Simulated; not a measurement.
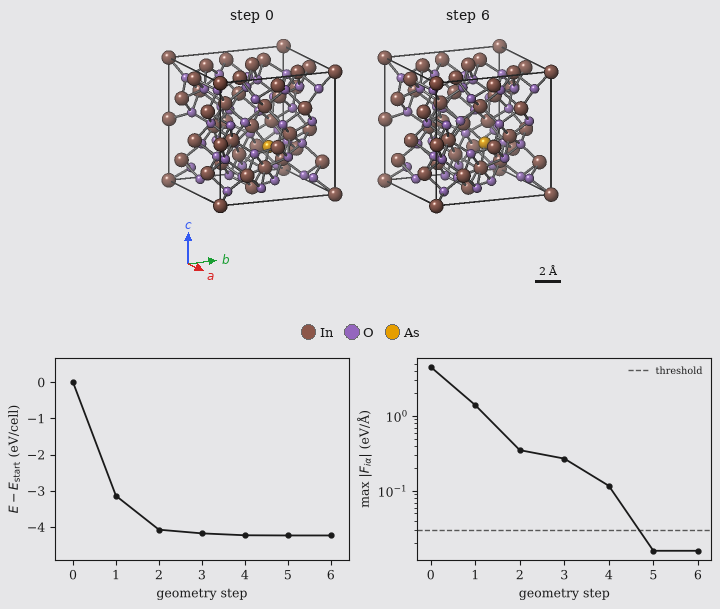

First and last geometry of a relaxation of a defect cell of composition In32O46As, with the history of the run. A ball-and-stick model of the cell of the calculation (origin shifted), seen from a free direction.

The calculation used DFT, PBEsol, PAW, plane waves. Settings: plane-wave cutoff 420 eV; k-point mesh 1 × 1 × 1; mesh shifted by (0.25, 0.25, 0.25); collinear spin; atoms relaxed in a fixed cell; force threshold 0.03 eV/Å; at most 80 steps.

Question: What do the curves and the structures tell?

Answer: It converged. The energy falls by 4.234 eV per cell of the calculation in 6 geometry steps. The largest force component goes from 4.5 to 0.016 eV/Å. The atom that moves furthest is an In atom (0.43 Å along [−3 −3 2]). By element the largest moves are In 0.43 Å, As 0.33 Å, O 0.25 Å. The cell doesn't change. Among the contacts that change: As–In 2.172 → 2.546 Å, As–In 2.218 → 2.506 Å, As–In 2.219 → 2.443 Å, As–In 2.171 → 2.363 Å. Bond angles that change, for instance: In–As–In 100.3° → 119.1°, In–O–In 97.0° → 113.1°, O–In–As 110.5° → 94.7°.

```json
{"step": "0", "E − E(0), meV/atom": "0.00", "largest force component, eV/Å": "4.5057"}
{"step": "1", "E − E(0), meV/atom": "-39.73", "largest force component, eV/Å": "1.3943"}
{"step": "2", "E − E(0), meV/atom": "-51.57", "largest force component, eV/Å": "0.3499"}
{"step": "3", "E − E(0), meV/atom": "-52.86", "largest force component, eV/Å": "0.2698"}
{"step": "4", "E − E(0), meV/atom": "-53.53", "largest force component, eV/Å": "0.1169"}
{"step": "5", "E − E(0), meV/atom": "-53.59", "largest force component, eV/Å": "0.0159"}
{"step": "6", "E − E(0), meV/atom": "-53.59", "largest force component, eV/Å": "0.0159"}
```

The PBEsol relaxation behind this (79 atoms in its input) took 8 s of wall time on one NVIDIA GB200 GPU, with 8 threads of Arm Neoverse V2. The command was `dft run in.yaml --threads 8 --pin off --max-ram 118750MiB --runs-dir r --events-out ev --progress --plain --backend cuda --devices 0, --max-vram 170GiB`. The host was shared, so the time is rough. The program was a development build.
